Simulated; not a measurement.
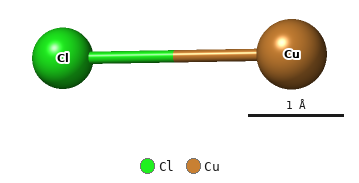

Figure 1. The structure (ball-and-stick view, seen at a tilt). Sticks mark near contacts.

CuCl: single-point calculation

- system: CuCl, SMILES [Cl][Cu]
- method: wB97M-V/STO-3G, RKS

A bond length was changed on purpose from its optimised value. The run did not end well.

The input:
```yaml
crystal:
  periodic: [false, false, false]
  atoms:
    - {symbol: Cl, position_ang: [1.340079, -0.502751, 0.668602]}
    - {symbol: Cu, position_ang: [-0.868800, 0.285000, -0.442400]}
basis:
  gaussian:
    orbitals: STO-3G
hamiltonian:
  xc: {name: wB97M-V}
accuracy: high
```

Run as:
```bash
dft run in.yaml --threads 1 --pin off --max-ram 2610MiB --events-out events.jsonl --progress --plain --runs-dir runs
```

Output:
```
Functional definition: wB97M-V
  name "wB97M-V"
  parameter omega = 0.3/bohr
  parameter cx = 0.15
  parameter cx01 = 1.007
  parameter cx10 = 0.259
  parameter css00 = 0.443
  parameter css04 = -1.437
  parameter css10 = -4.535
  parameter css20 = -3.390
  parameter css43 = 4.278
  parameter cos00 = 1.000
  parameter cos10 = 1.358
  parameter cos20 = 2.924
  parameter cos21 = -8.812
  parameter cos60 = -1.390
  parameter cos61 = 9.142
  parameter b = 6.0
  parameter c = 0.01
  gx(w, u) = 1 - cx + cx01*u + cx10*w
  gss(w, u) = css00 + css04*u^4 + css10*w + css20*w^2 + css43*w^4*u^3
  gos(w, u) = cos00 + cos10*w + (cos20 + cos21*u)*w^2 + (cos60 + cos61*u)*w^6
  exchange = spin_sum(e_x_unif_sr(omega)*gx(b97_w, b97_u_x)) + cx*exact_x_sr(omega) + exact_x_lr(omega)
  correlation = spin_sum(e_c_pw_mod_same_spin*gss(b97_w, b97_u_same))
      + integral(e_c_pw_mod_opposite_spin*gos(b97_w_opposite, b97_u_opposite)) + vv10(b, c)
358 factors; integrals over basis functions are off by at most 3.9e-8 eV
117 factors; integrals over basis functions are off by at most 1.3e-9 eV
mean field evaluation 1: about -56202.4706 eV, gradient 2.2e1 eV
mean field evaluation 2: about -56108.4136 eV, gradient 1.2e2 eV
mean field evaluation 4: about -56199.8130 eV, gradient 1.7e2 eV
mean field evaluation 8: about -56497.9454 eV, gradient 4.4e1 eV
mean field evaluation 16: about -56513.1282 eV, gradient 4.8e0 eV
```

What the run reported:

| quantity | value |
| --- | --- |
| outcome | stopped at the time limit |
| hardware | 1 thread of Arm Neoverse V1, 24 GiB of memory available, shared host |
| wall time | 77 s |
| peak memory | 0.24 GiB |

The run was cut off by its time limit, so the output is incomplete.
